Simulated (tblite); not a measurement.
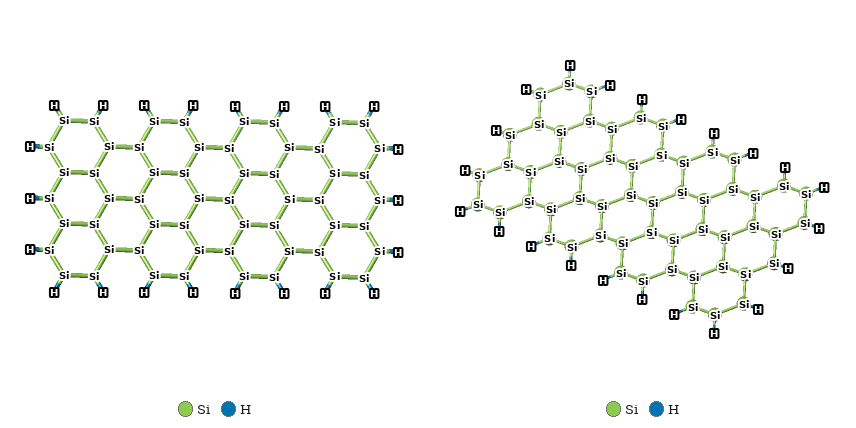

Two views of one molecule.

Geometry: a distorted geometry made from a computed force field structure, not a minimum.

### Give the formula.

Si₅₆H₂₂, 78 atoms: 56 silicon and 22 hydrogen.

### How many bonds of each kind are drawn?

73 Si–Si, 22 Si–H. Sticks follow a distance rule.

The GFN1-xTB geometry optimisation behind this (78 atoms in its input) needed 3 min on 8 threads of Intel Xeon Platinum 8488C, with a peak memory of 0.18 GiB. The host was shared with other jobs.
